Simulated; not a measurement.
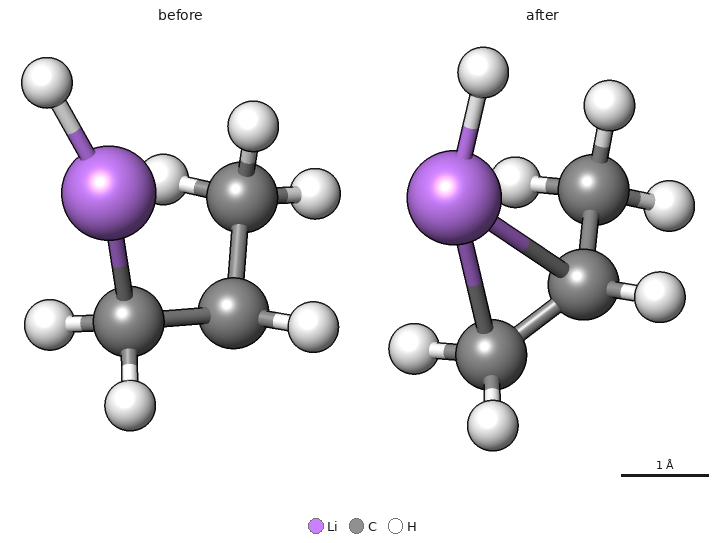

The structure of C3H7Li before (left) and after (right) a relaxation, at one scale.

A ball-and-stick model, seen from a free direction.



Level of theory: RKS PBE-D4/def2-SVP.

Input
```yaml
crystal:
  periodic: [false, false, false]
  atoms:
    - {symbol: Li, position_ang: [-2.293591, 0.619862, 0.798164]}
    - {symbol: C, position_ang: [-0.511060, 1.172541, 0.110722]}
    - {symbol: C, position_ang: [0.310216, 0.087499, -0.582913]}
    - {symbol: C, position_ang: [0.441921, -1.184151, 0.241977]}
    - {symbol: H, position_ang: [-0.606959, 2.039071, -0.559931]}
    - {symbol: H, position_ang: [0.068170, 1.553011, 0.968629]}
    - {symbol: H, position_ang: [-3.370932, 0.299574, 1.922821]}
    - {symbol: H, position_ang: [-0.147269, -0.170115, -1.546987]}
    - {symbol: H, position_ang: [0.876566, -0.965856, 1.223042]}
    - {symbol: H, position_ang: [1.072991, -1.936836, -0.241502]}
    - {symbol: H, position_ang: [-0.540533, -1.643000, 0.418949]}
basis:
  gaussian: {orbitals: def2-SVP}
hamiltonian: {xc: pbe, dispersion: d4}
relax: {f_tol: 0.03, max_steps: 250}
```

Launched with:
```bash
dft run in.yaml --threads 2 --pin off --events-out ev --progress --plain --max-ram 4352MiB
```

> What changed between the two?

After 14 geometry steps the energy has fallen by 48.0 kcal/mol. The largest force component goes from 5.7 to 0.026 eV/Å. The atom that moves furthest after the best rigid fit is H7 (0.87 Å). Largest moves by element: H 0.87 Å, C 0.54 Å, Li 0.24 Å. Near-neighbour distances that change, for instance: Li1–C3 2.995 → 2.473 Å, Li1–C2 1.989 → 2.406 Å, C2–C3 1.527 → 1.355 Å, Li1–C4 3.324 → 3.155 Å. Bond angles that change, for instance: Li1–C2–C3 116.2° → 76.6°, C3–C2–H6 108.4° → 121.3°, C2–C3–C4 113.2° → 126.1°. Among other motions, torsion angles change about Li1–C2 by about 105°. Cost: 19 s on 2 threads of AMD EPYC 7B13, with other jobs on the host.
